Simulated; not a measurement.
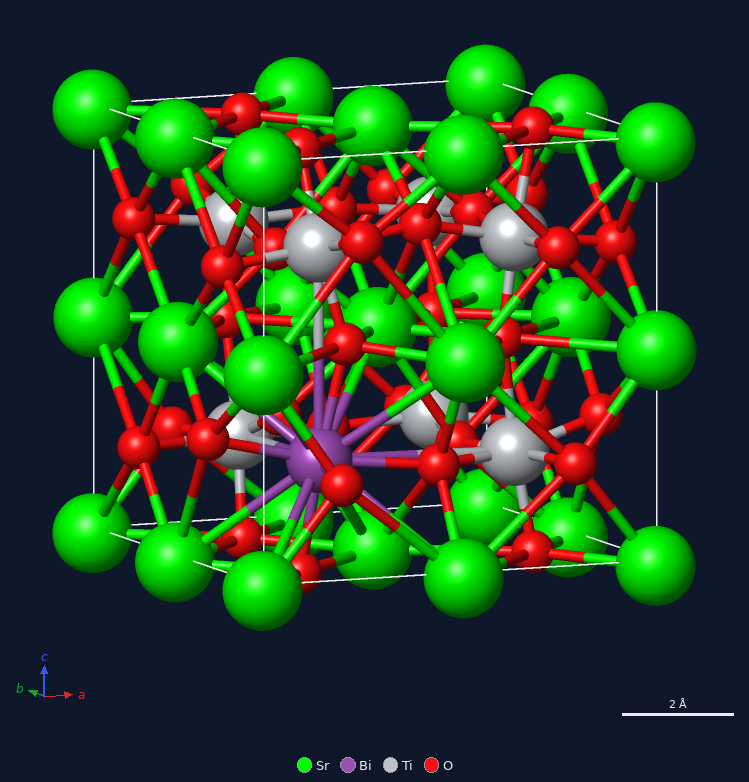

The structure (ball-and-stick view of the cell of the calculation, seen slightly off an axis).

**Run report: Sr₈BiTi₇O₂₃, single-point calculation (part 1 of 2)**

The run: single-point calculation of Sr₈BiTi₇O₂₃ (defect cell, 39 atoms in the cell). Method and program: DFT, r2SCAN, PAW, plane waves.

Figures and captions count atoms from 1; the log counts them from 0 in places.

### Input file
```yaml
crystal:
  lattice:
    - [7.782821, 0.000000, 0.000000]
    - [0.000000, 7.782821, 0.000000]
    - [0.000000, 0.000000, 7.782821]
  atoms:
    - { symbol: Sr, position: [0.994909, 0.995620, 0.987084] }
    - { symbol: Sr, position: [0.001883, 0.005716, 0.494363] }
    - { symbol: Sr, position: [0.992498, 0.504383, 0.985351] }
    - { symbol: Sr, position: [0.002515, 0.509638, 0.504269] }
    - { symbol: Sr, position: [0.505728, 0.993234, 0.987063] }
    - { symbol: Sr, position: [0.511859, 0.996260, 0.494875] }
    - { symbol: Sr, position: [0.494288, 0.500998, 0.986508] }
    - { symbol: Sr, position: [0.503037, 0.494921, 0.512119] }
    - { symbol: Bi, position: [0.250667, 0.251919, 0.246521], spin: 0.111 }
    - { symbol: Ti, position: [0.243520, 0.242091, 0.749323] }
    - { symbol: Ti, position: [0.259462, 0.749987, 0.236764] }
    - { symbol: Ti, position: [0.247433, 0.748530, 0.741377] }
    - { symbol: Ti, position: [0.750333, 0.259922, 0.237082] }
    - { symbol: Ti, position: [0.744304, 0.247012, 0.745307] }
    - { symbol: Ti, position: [0.757464, 0.751256, 0.254857], spin: 0.111 }
    - { symbol: Ti, position: [0.748357, 0.747488, 0.737202], spin: 0.111 }
    - { symbol: O, position: [0.230685, 0.318062, 0.973096], spin: 0.111 }
    - { symbol: O, position: [0.302045, 0.218697, 0.521156], spin: 0.111 }
    - { symbol: O, position: [0.255289, 0.715966, 0.999057] }
    - { symbol: O, position: [0.248547, 0.797561, 0.508882] }
    - { symbol: O, position: [0.790590, 0.244729, 0.999104] }
    - { symbol: O, position: [0.717354, 0.254079, 0.508000] }
    - { symbol: O, position: [0.752234, 0.738282, 0.498203] }
    - { symbol: O, position: [0.976519, 0.273581, 0.307773], spin: 0.111 }
    - { symbol: O, position: [0.001621, 0.246780, 0.717686] }
    - { symbol: O, position: [0.986866, 0.704282, 0.229540] }
    - { symbol: O, position: [0.995715, 0.754689, 0.762236] }
    - { symbol: O, position: [0.525550, 0.187196, 0.227051], spin: 0.111 }
    - { symbol: O, position: [0.508281, 0.254226, 0.786765] }
    - { symbol: O, position: [0.502270, 0.780848, 0.237157] }
    - { symbol: O, position: [0.506464, 0.749095, 0.757628] }
    - { symbol: O, position: [0.188884, 0.975733, 0.227158], spin: 0.111 }
    - { symbol: O, position: [0.251581, 0.003243, 0.793988] }
    - { symbol: O, position: [0.269610, 0.526802, 0.315281], spin: 0.111 }
    - { symbol: O, position: [0.250072, 0.511522, 0.709274] }
    - { symbol: O, position: [0.786808, 0.984191, 0.241952] }
    - { symbol: O, position: [0.747716, 0.995187, 0.752817] }
    - { symbol: O, position: [0.708074, 0.499080, 0.228425] }
    - { symbol: O, position: [0.752957, 0.505843, 0.766669] }
  symmetry: { detect: false }
kpoints:
  mp_grid: { grid: [1, 1, 1], shift: [0.25, 0.25, 0.25] }
hamiltonian:
  xc: r2scan
magnetization:
  spin_polarized: true
scf:
  occupations: { method: fermi_dirac, width: 0.01 }
output:
  forces: true
  eigenvalues: true
  populations: true
  eigenstates: { kpoints: [[0.25, 0.25, 0.25]], e_range: [-6.0, 6.0], localisation: true }
```

Run on 8 threads of Intel Xeon, 14 GiB of memory available, shared host.

Run as:
```bash
dft run in.yaml --threads 8 --pin off --max-ram 13300MiB --runs-dir r --events-out ev --progress --plain
```

### What the program printed
```
Pseudopotentials: kind: paw
Functional definition: r2SCAN
  parameter k0 = 0.174
  parameter k1 = 0.065
  parameter a1 = 4.9479
  exchange = r2scan_x(k0 = k0, k1 = k1, a1 = a1)
  correlation = r2scan_c
Crystal: 39 atoms, lattice volume = 471.423 Å³
Basis set: ecut = 500 eV, 11981 PW (Γ), exchange–correlation on 240×240×240 points (64 copies of the dense FFT grid, shifted against one another)
Bands: 198, of which v1, the nominal top of the filled ones, is band 159 counted from 1 (158 counted from 0)
Symmetry: 1 space group operations
k-points: 1
Non-local potential: Sr, projectors of the file, l = 0: 3, l = 1: 2, l = 2: 2
Non-local potential: Bi, projectors of the file, l = 0: 2, l = 1: 2, l = 2: 2, l = 3: 2
Non-local potential: Ti, projectors of the file, l = 0: 3, l = 1: 2, l = 2: 3, l = 3: 1
Non-local potential: O, projectors of the file, l = 0: 2, l = 1: 2, l = 2: 1
PAW form: soft (Blöchl's): semilocal exchange-correlation on the pseudo side does not see the compensation charge
PAW frozen core: Sr, regenerated for the run's functional (the file was generated under x = pbe(κ = 0.804, μ = 0.2195149727645171), c = pbe(β = 0.06672455060314922))
PAW frozen core: Bi, regenerated for the run's functional (the file was generated under x = pbe(κ = 0.804, μ = 0.2195149727645171), c = pbe(β = 0.06672455060314922))
PAW frozen core: Ti, regenerated for the run's functional (the file was generated under x = pbe(κ = 0.804, μ = 0.2195149727645171), c = pbe(β = 0.06672455060314922))
PAW frozen core: O, regenerated for the run's functional (the file was generated under x = pbe(κ = 0.804, μ = 0.2195149727645171), c = pbe(β = 0.06672455060314922))
PAW one-centre angular grid: Sr, 302 points (default); XC on 160 Gauss nodes
PAW one-centre angular grid: Bi, 590 points (default); XC on 160 Gauss nodes
PAW one-centre angular grid: Ti, 590 points (default); XC on 160 Gauss nodes
PAW one-centre angular grid: O, 302 points (default); XC on 160 Gauss nodes
Initial density: superposition of atomic densities (chi_scale 0.1, normalization cell, long waves kept (reshape's long-wave potential 0.17 eV rms))
Starting moments: Σ|m| = 0.999 μB on 9 of 39 sites
Initial wavefunctions: pseudopotential atomic-orbital guess
Functional: x = r2scan, c = r2scan; τ floored in thin density (d = 2e-4 eV/Å³)
SCF iter   1: F=—  HF=-71512.499784 eV  |F-HF|=—  |Δ(HF+E_count)|=         —  Δρ=3.09e-2 (↑3.03e-2 ↓3.09e-2)  dr2=2.86e1  dr2_τ=6.20e-1  dr2_m=3.51e-2  M=0.997 μB ∫|m|=1.076 μB  β_m=1.00  ethr=3.10e-3  ⟨swp⟩=6.0  Hψ=1760  notcnv=0  defer=32
Mixer restart at iter 1: flushing history
preconditioner: auto → Resta (q_TF=auto, 2.554 Å⁻¹)  ε∞=4.5  [insulator: Δε(μ)=0.085 eV  Ē_g=14.319 eV  σ=0.010 eV  W_gap=0.97  n_scr=146 (ndim 8)  ℏωp=26.8 eV  f_vac=0.000  D(μ)=2.91/eV (n_scr^D=6)  ε∞_Penn≈4.5]
spin=Collinear: Resta preconditioning applied to the charge; magnetization (m = ρ↑ − ρ↓) channel mixes plain (no charge-response kernel on spin).
SCF iter   2: F=—  HF=-71512.848251 eV  |F-HF|=—  |Δ(HF+E_count)|=   3.48e-1  Δρ=2.08e-2 (↑2.03e-2 ↓2.08e-2)  dr2=1.19e1  dr2_τ=7.43e-2  dr2_m=1.22e-2  M=1.000 μB ∫|m|=1.157 μB  β_m=1.00  ethr=3.10e-3  ⟨swp⟩=3.0  Hψ=694  notcnv=0  defer=60  κ⁻¹=1.0e0(r=1)
SCF iter   3: F=—  HF=-71518.210464 eV  |F-HF|=—  |Δ(HF+E_count)|=    5.36e0  Δρ=1.68e-2 (↑1.24e-2 ↓1.68e-2)  dr2=3.66e0  dr2_τ=4.66e-2  dr2_m=1.38e-1  M=0.166 μB ∫|m|=0.467 μB  β_m=0.41  ethr=3.10e-3  ⟨swp⟩=3.5  Hψ=674  notcnv=0  defer=63  κ⁻¹=1.0e-1(r=2)
SCF iter   4: F=—  HF=-71520.156316 eV  |F-HF|=—  |Δ(HF+E_count)|=    1.95e0  Δρ=1.29e-2 (↑9.84e-3 ↓1.29e-2)  dr2=2.16e0  dr2_τ=1.92e-2  dr2_m=9.78e-2  M=0.799 μB ∫|m|=0.962 μB  β_m=0.30  ethr=1.16e-3  ⟨swp⟩=2.0  Hψ=466  notcnv=0  defer=68  κ⁻¹=1.8e-2(r=3)
SCF iter   5: F=—  HF=-71522.907368 eV  |F-HF|=—  |Δ(HF+E_count)|=    2.75e0  Δρ=5.42e-3 (↑5.42e-3 ↓5.30e-3)  dr2=4.29e-1  dr2_τ=1.00e0  dr2_m=1.54e-2  M=1.000 μB ∫|m|=1.083 μB  β_m=0.30  ethr=6.81e-4  ⟨swp⟩=3.0  Hψ=656  notcnv=0  defer=68  κ⁻¹=9.6e-3(r=4)
SCF iter   6: F=—  HF=-71523.388808 eV  |F-HF|=—  |Δ(HF+E_count)|=   4.81e-1  Δρ=4.12e-3 (↑4.12e-3 ↓4.01e-3)  dr2=2.24e-1  dr2_τ=4.84e-3  dr2_m=8.19e-3  M=1.000 μB ∫|m|=1.076 μB  β_m=1.00  ethr=1.35e-4  ⟨swp⟩=3.5  Hψ=627  notcnv=0  defer=68  κ⁻¹=4.5e-3(r=5)
SCF iter   7: F=—  HF=-71523.492216 eV  |F-HF|=—  |Δ(HF+E_count)|=         —  Δρ=2.34e-3 (↑2.34e-3 ↓2.19e-3)  dr2=5.30e-2  dr2_τ=1.18e-3  dr2_m=3.33e-3  M=1.000 μB ∫|m|=1.055 μB  β_m=0.98  ethr=7.07e-5  ⟨swp⟩=3.5  Hψ=721  notcnv=0  defer=68
Mixer restart at iter 7: flushing history
SCF iter   8: F=—  HF=-71523.509093 eV  |F-HF|=—  |Δ(HF+E_count)|=   1.69e-2  Δρ=1.53e-3 (↑1.53e-3 ↓1.52e-3)  dr2=2.91e-2  dr2_τ=5.47e-4  dr2_m=5.67e-5  M=1.000 μB ∫|m|=1.060 μB  β_m=1.00  ethr=1.67e-5  ⟨swp⟩=3.0  Hψ=658  notcnv=0  defer=68  κ⁻¹=1.0e0(r=1)
SCF iter   9: F=—  HF=-71523.520582 eV  |F-HF|=—  |Δ(HF+E_count)|=   1.15e-2  Δρ=6.42e-4 (↑6.42e-4 ↓6.40e-4)  dr2=5.94e-3  dr2_τ=1.01e-4  dr2_m=3.70e-5  M=1.000 μB ∫|m|=1.059 μB  β_m=1.00  ethr=9.17e-6  ⟨swp⟩=2.5  Hψ=552  notcnv=0  defer=68  κ⁻¹=1.2e-1(r=2)
SCF iter  10: F=—  HF=-71523.523359 eV  |F-HF|=—  |Δ(HF+E_count)|=   2.78e-3  Δρ=2.32e-4 (↑2.28e-4 ↓2.32e-4)  dr2=9.11e-4  dr2_τ=1.30e-5  dr2_m=3.22e-6  M=1.000 μB ∫|m|=1.058 μB  β_m=1.00  ethr=1.87e-6  ⟨swp⟩=2.5  Hψ=552  notcnv=0  defer=68  κ⁻¹=1.6e-2(r=3)
SCF iter  11: F=—  HF=-71523.523586 eV  |F-HF|=—  |Δ(HF+E_count)|=   2.26e-4  Δρ=1.04e-4 (↑1.04e-4 ↓1.04e-4)  dr2=1.40e-4  dr2_τ=2.74e-6  dr2_m=1.33e-6  M=1.000 μB ∫|m|=1.057 μB  β_m=1.00  ethr=2.87e-7  ⟨swp⟩=2.0  Hψ=708  notcnv=0  defer=68  κ⁻¹=2.7e-3(r=4)
SCF iter  12: F=—  HF=-71523.523626 eV  |F-HF|=—  |Δ(HF+E_count)|=   4.06e-5  Δρ=4.77e-5 (↑4.76e-5 ↓4.77e-5)  dr2=2.87e-5  dr2_τ=5.89e-7  dr2_m=1.07e-7  M=1.000 μB ∫|m|=1.057 μB  β_m=1.00  ethr=4.40e-8  ⟨swp⟩=2.0  Hψ=646  notcnv=0  defer=68  κ⁻¹=3.7e-4(r=5)
SCF iter  13: F=—  HF=-71523.523636 eV  |F-HF|=—  |Δ(HF+E_count)|=   9.34e-6  Δρ=1.61e-5 (↑1.48e-5 ↓1.61e-5)  dr2=3.51e-6  dr2_τ=7.08e-8  dr2_m=6.80e-8  M=1.000 μB ∫|m|=1.057 μB  β_m=1.00  ethr=9.05e-9  ⟨swp⟩=2.0  Hψ=698  notcnv=0  defer=68  κ⁻¹=7.1e-5(r=6)
SCF iter  14: F=—  HF=-71523.523637 eV  |F-HF|=—  |Δ(HF+E_count)|=   1.59e-6  Δρ=7.94e-6 (↑7.94e-6 ↓7.92e-6)  dr2=9.28e-7  dr2_τ=1.72e-8  dr2_m=7.52e-9  M=1.000 μB ∫|m|=1.057 μB  β_m=1.00  ethr=1.11e-9  ⟨swp⟩=2.0  Hψ=636  notcnv=0  defer=68  κ⁻¹=1.6e-5(r=7)
SCF iter  15: F=—  HF=-71523.523638 eV  |F-HF|=—  |Δ(HF+E_count)|=   5.31e-7  Δρ=4.05e-6 (↑3.89e-6 ↓4.05e-6)  dr2=2.24e-7  dr2_τ=4.21e-9  dr2_m=1.16e-9  M=1.000 μB ∫|m|=1.057 μB  β_m=1.00  ethr=2.93e-10  ⟨swp⟩=2.0  Hψ=698  notcnv=0  defer=68  κ⁻¹=3.3e-6(r=8)
SCF iter  16: F=—  HF=-71523.523638 eV  |F-HF|=—  |Δ(HF+E_count)|=   1.37e-7  Δρ=1.58e-6 (↑1.55e-6 ↓1.58e-6)  dr2=3.16e-8  dr2_τ=6.83e-10  dr2_m=3.33e-10  M=1.000 μB ∫|m|=1.057 μB  β_m=1.00  ethr=7.05e-11  ⟨swp⟩=2.0  Hψ=537  notcnv=0  defer=68  κ⁻¹=8.9e-7(r=8)
SCF iter  17: F=-71523.523638 eV  HF=-71523.523638 eV  |F-HF|=3.94e-9  |Δ(HF+E_count)|=   1.85e-8  Δρ=9.37e-7 (↑9.37e-7 ↓8.83e-7)  dr2=1.36e-8  dr2_τ=2.40e-10  dr2_m=4.53e-11  M=1.000 μB ∫|m|=1.057 μB  ethr=9.97e-12  ⟨swp⟩=13.0  Hψ=2217  notcnv=0
SCF 1 converged in 17 iterations: F = -71523.523638 eV  dr2 = 1.36e-8
  greatest PAW one-centre occupation: 1.001 electrons in one spin orbital (limit 2), on the Ti atom at site 15 (counted from 0), in its partial waves of l = 1
```

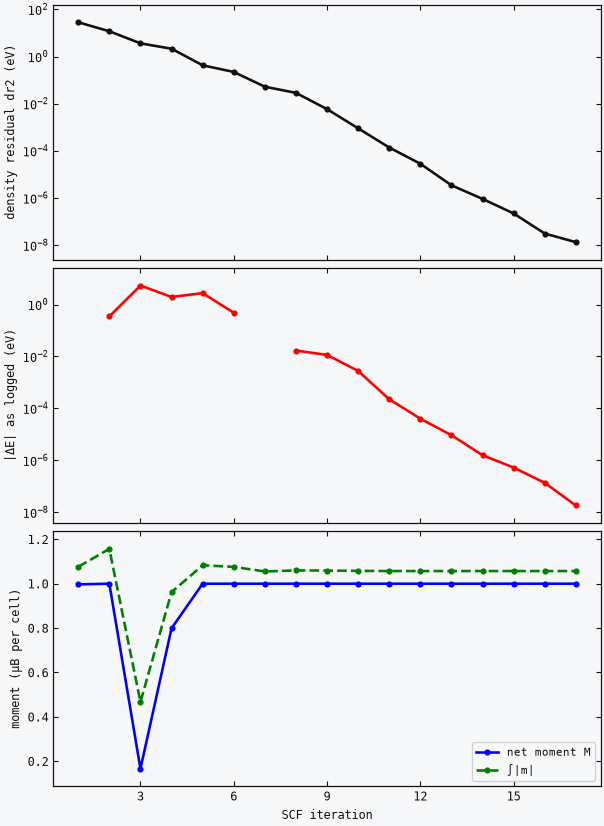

Convergence of the self-consistent field: density residual dr2, size of the energy change and magnetic moment against the SCF iteration. The residual falls at every step. The net moment starts and ends at 1.0 μB per cell, with excursions between 0.2 and 1.0 on the way.

```
this state was not tested for a lower state beside it, because the mixer in use, unlike msr1, does not test its closes by its own steps (another_mixer; see scf.mixing.algorithm and scf.lower_state_search)
NSCF: frozen V_eff on 1 k-points
SCF converged after 17 iterations
Magnetization: 1.0000 μB (159.0000 up, 158.0000 down)
Absolute magnetization: 1.0580 μB (∫|ρ↑−ρ↓|, with the PAW one-centre terms)
Spin contamination: 0.0027 ħ² per cell (⟨S²⟩ above its minimum at these occupations)
Per-site moments (μB) at R_I (Å): [(0.007743480229677068, 0.9929333482898594), (0.00034626143244251094, 1.0372291303084966), (0.005873504199808001, 0.9716408415683235), (0.00014976848601515363, 0.9895647822962169), (0.009497216424326462, 0.9926794723671495), (0.00031711239716850114, 0.985292766103912), (0.0056912536347694265, 1.0202323368536417), (0.0002470313936441258, 0.9856009720192571), (-6.23
Free energy (F): -71523.523638 eV
Harris-Foulkes:  -71523.523638 eV  (|F-HF|=3.94e-9)
Internal energy: -71523.523638 eV  (E = F + TS)
E sigma→0 (E₀):  -71523.523638 eV
Fermi energy:    12.352758 eV
```

The r2SCAN single point behind this (39 atoms in its input) took 20 s of wall time on 8 threads of Intel Xeon 6975P-C. The machine was shared with other jobs. The program was a development build.
